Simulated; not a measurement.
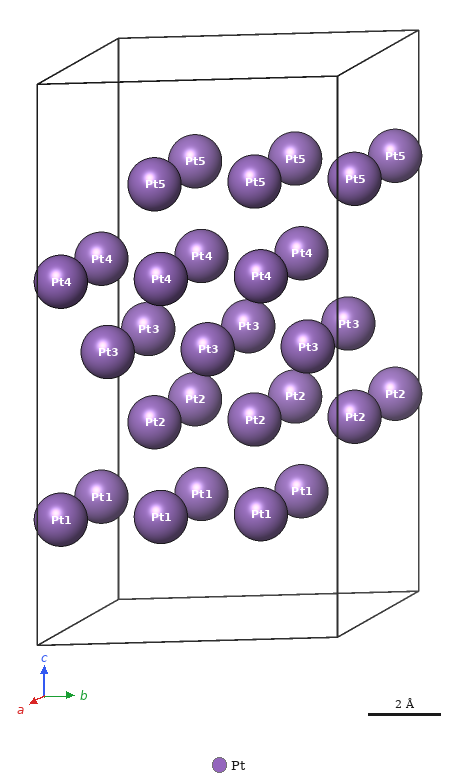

*The structure as given in the input (spheres-only view of the 2 × 3 repeat of the cell, with the vacuum cut short, seen slightly off an axis; atoms are numbered from 1 in the order of the input).*

Run report: Pt, single-point calculation (part 1 of 2)

- system: Pt (slab, 5 atoms in the cell)
- method: DFT, PBE, all-electron LAPW

The run did not end well. Figures and captions count atoms from 1; the log counts them from 0 in places.

## Input
```yaml
crystal:
  lattice:
    - [2.8080030017, 0.0, 0.0]
    - [-1.4040015008, 2.4318019334, 0.0]
    - [0.0, 0.0, 25.1709]
  atoms:
    - { symbol: Pt, position: [0.8333333333, 0.1666666667, 0.3178295407] }
    - { symbol: Pt, position: [0.1666666667, 0.8333333333, 0.4097474799] }
    - { symbol: Pt, position: [0.5, 0.5, 0.50000002] }
    - { symbol: Pt, position: [0.8333333333, 0.1666666667, 0.5902524639] }
    - { symbol: Pt, position: [0.1666666667, 0.8333333333, 0.6821704957] }
kpoints:
  mp_grid: { grid: [13, 13, 1] }
scf:
  occupations: { method: gaussian, width: 0.001 }
  mixing: { algorithm: msr1, beta: 0.5, ndim: 4 }
hamiltonian:
  xc: pbe
  pseudopotentials: { kind: all_electron, lapw: { basis_error: 0.001 } }
output:
  forces: true
  stress: true
  eigenvalues: true
efield:
  axis: 3
  amplitude: 0.2
  dipole_correction: true
```

Command:
```bash
dft run input.yaml --threads 2 --pin off --max-ram 4096MiB --backend cpu --events-out ev --progress --plain --runs-dir out
```

## The program's output
```
LAPW: plane waves up to 8.359 Å⁻¹, error target 1.0e-3 eV per atom; small_component_spin mean_spin; Pt in spheres of 1.395 Å, 42 of its electrons in bands, Dirac shells [] (how accurate: hamiltonian.pseudopotentials.lapw.basis_error, Limitations)
Engine: dft, x86_64-unknown-linux-gnu
Pseudopotentials: kind: all_electron
Pseudopotential: Pt, LAPW, valence charge 42, lapw/all_electron/scalar/gaussian/Pt, Koelling and Harmon's equation, gaussian nucleus
Functional definition: PBE
  parameter kappa = 0.804
  parameter beta = 0.06672455060314922
  exchange = pbe_x(kappa = kappa, mu = beta*pi^2/3)
  correlation = pbe_c(beta = beta)
Crystal: 5 atoms, lattice volume = 171.880 Å³
Basis set: ecut = 266.23776426551433 eV, 1723 PW (Γ), exchange–correlation at level 2
Bands: 126, of which v1, the nominal top of the filled ones, is band 105 counted from 1 (104 counted from 0)
Symmetry: 6 space group operations
k-points: 21 of 169 (time reversal used)
Non-local potential: Pt, projectors of the file, none
Initial density: superposition of atomic densities (neutral atoms: chi_scale 0, normalization atom, screened)
Initial wavefunctions: plane waves of lowest kinetic energy (no species holds an atomic orbital)
Functional: x = pbe(κ = 0.804, μ = 0.2195149727645171), c = pbe(β = 0.06672455060314922)
iter 1 solved again at ethr=1.89e-3 eV; its pass at ethr=1.00e-1 eV (dr2=3.97e0 eV) is discarded
```

Cost: the run behind this (5 atoms in its input) was stopped at its time limit after 7.5 min of wall time on 2 threads of Intel Xeon 6975P-C (Granite Rapids), with a peak memory of 1.8 GiB. The host was shared, and the program was a development build.
